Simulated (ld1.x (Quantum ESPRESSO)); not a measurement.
## Pseudopotential generation for W

Tungsten (W, Z = 74), core [Kr] 4d10 4f14 5s2, reference valence 5p6 5d4 6s0 6p0 (an ion of charge +2), valence charge 12. Level asked for: RRKJ potential, PBEsol, scalar-relativistic, made with ld1.x (Quantum ESPRESSO) 7.5.

## The input
```
 &input
   title='W', zed=74., rel=1, dft='PBESOL', iswitch=3,
   config='[Xe] 4f14 5d4 6s0 6p0',
   nld=3, rlderiv=2.30, eminld=-6.0, emaxld=5.0, deld=0.02
 /
 &inputp
   pseudotype=2, tm=.false., lloc=0,
   nlcc=.false.,
   file_pseudopw='W.UPF', file_wfcaegen='ae.wfc', file_wfcncgen='nc.wfc', file_beta='beta', file_chi='chi'
 /
3
5P  2  1   6.00   0.00  1.25  1.25  0.0
5D  3  2   4.00   0.00  2.05  2.05  0.0
6S  1  0   0.00   0.00  2.10  2.10  0.0
 &test
   configts(1)='5p6 5d4 6s0 6p0'
 /
```

Hardware: 1 CPU thread, shared host.

Run as:
```bash
ld1.x < W.in > W.out
```

## Output
```
     Program LD1 v.7.5
     --------------------------- All-electron run ----------------------------

     W
     scalar relativistic calculation

     atomic number is 74.00
     dft =PBESOL   lsd =0 sic =0 latt =0  beta=0.20 tr2=1.0E-14
     Exchange-correlation= PBESOL
                           (   1   4  10   8   0   0   0)
     mesh =1273 r(mesh) =  99.08072 a.u. xmin = -7.00 dx = 0.01250
     1 Ry =  13.60569312 eV, c = 137.03599908

     n l     nl                  e(Ry)          e(Ha)          e(eV)
     1 0     1S 1( 2.00)     -5107.3323     -2553.6662    -69488.7965
     2 0     2S 1( 2.00)      -882.5100      -441.2550    -12007.1601
     2 1     2P 1( 6.00)      -771.9753      -385.9877    -10503.2592
     3 0     3S 1( 2.00)      -204.1421      -102.0710     -2777.4942
     3 1     3P 1( 6.00)      -171.4157       -85.7078     -2332.2288
     4 0     4S 1( 2.00)       -43.0295       -21.5148      -585.4463
     4 1     4P 1( 6.00)       -32.2947       -16.1474      -439.3922
     3 2     3D 1(10.00)      -133.7752       -66.8876     -1820.1040
     5 0     5S 1( 2.00)        -6.9964        -3.4982       -95.1908
     5 1     5P 1( 6.00)        -4.3601        -2.1801       -59.3227
     4 2     4D 1(10.00)       -18.6953        -9.3477      -254.3626
     4 3     4F 1(14.00)        -3.6254        -1.8127       -49.3267
     5 2     5D 1( 4.00)        -1.4630        -0.7315       -19.9054
     6 0     6S 1( 0.00)        -1.4147        -0.7073       -19.2479
     6 1     6P 1( 0.00)        -0.9460        -0.4730       -12.8709

     final scf error:  8.4E-15 reached in  31 iterations

     Etot =  -32273.728137 Ry,  -16136.864069 Ha, -439106.440969 eV

     Ekin =   35565.098225 Ry,   17782.549113 Ha,  483887.812339 eV
     Encl =  -79729.200050 Ry,  -39864.600025 Ha,-1084771.028824 eV
     Eh   =   12525.475301 Ry,    6262.737651 Ha,  170417.773167 eV
     Exc  =    -635.101613 Ry,    -317.550807 Ha,   -8640.997650 eV

     normalization and overlap integrals

     s(1S/1S) =  1.000000  <r> =   0.0183  <r2> =    0.0005  r(max) =   0.0115
     s(2S/2S) =  1.000000  <r> =   0.0776  <r2> =    0.0071  r(max) =   0.0653
     s(2P/2P) =  1.000000  <r> =   0.0694  <r2> =    0.0059  r(max) =   0.0541
     s(3S/3S) =  1.000000  <r> =   0.2011  <r2> =    0.0462  r(max) =   0.1842
     s(3P/3P) =  1.000000  <r> =   0.2014  <r2> =    0.0470  r(max) =   0.1842
     s(4S/4S) =  1.000000  <r> =   0.4496  <r2> =    0.2282  r(max) =   0.4204
     s(4P/4P) =  1.000000  <r> =   0.4781  <r2> =    0.2601  r(max) =   0.4419
     s(3D/3D) =  1.000000  <r> =   0.1824  <r2> =    0.0390  r(max) =   0.1490
     s(5S/5S) =  1.000000  <r> =   1.0671  <r2> =    1.2797  r(max) =   0.9593
     s(5P/5P) =  1.000000  <r> =   1.2474  <r2> =    1.7637  r(max) =   1.0870
     s(4D/4D) =  1.000000  <r> =   0.5114  <r2> =    0.3032  r(max) =   0.4531
     s(4F/4F) =  1.000000  <r> =   0.6078  <r2> =    0.4643  r(max) =   0.4310
     s(5D/5D) =  1.000000  <r> =   1.8723  <r2> =    4.1163  r(max) =   1.4673
     s(6S/6S) =  1.000000  <r> =   2.7811  <r2> =    8.6689  r(max) =   2.4804
     s(6P/6P) =  1.000000  <r> =   3.5006  <r2> =   13.7561  r(max) =   3.1063

     ------------------------ End of All-electron run ------------------------

     --------------------- Generating NC pseudopotential ---------------------

      Generating local pot.: lloc=0, matching radius rcloc =   2.1000

      Wfc   5P  rcut= 1.247  Estimated cut-off energy=      113.40 Ry
     l=   1 Node at 0.28179791
      This function has    1 nodes for 0 < r <    1.247

 %%%%%%%%%%%%%%%%%%%%%%%%%%%%%%%%%%%%%%%%%%%%%%%%%%%%%%%%%%%%%%%%%%%%%%%%%%%%%%
     Error in routine compute_phi (1):
     phi has nodes before r_c
 %%%%%%%%%%%%%%%%%%%%%%%%%%%%%%%%%%%%%%%%%%%%%%%%%%%%%%%%%%%%%%%%%%%%%%%%%%%%%%

     stopping ...
```

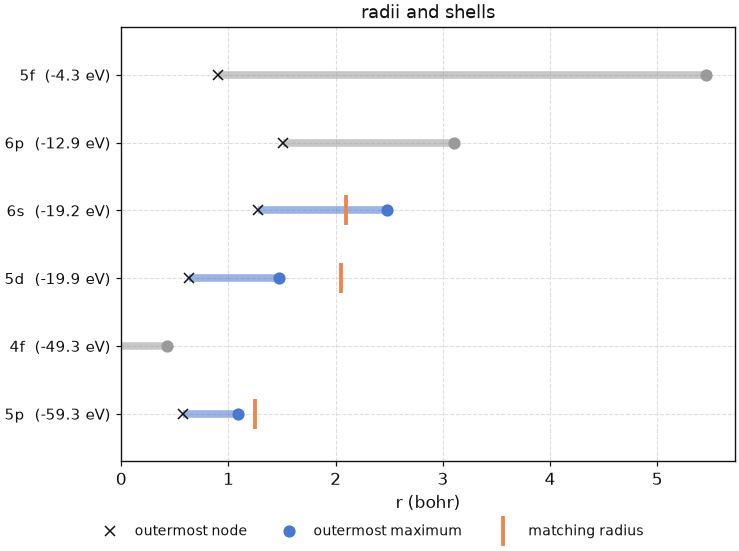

Fig. 1: Outer shells of the all-electron reference atom: each bar runs from the outermost node (or the nucleus) to the outermost maximum of u(r); the tick is the radius chosen for the pseudo-wave. Shells without a tick have no pseudo-wave of their own. Levels, nodes and maxima are from ld1.x, scalar-relativistic.

- Radii against the shells: 5p: 1.25 bohr, outside the maximum; 5d: 2.05 bohr, outside the maximum; 6s: 2.10 bohr, between node and maximum.

## What the run reported

```
quantity                value
 outcome  ended with an error
```

## Diagnosis

The generator stopped with the message “compute_phi: phi has nodes before r_c”. In words: the RRKJ expansion in Bessel functions gave a pseudo-wave with a node inside its radius.

The run behind this lasted 0.12 s of wall time on one thread (processor not recorded).
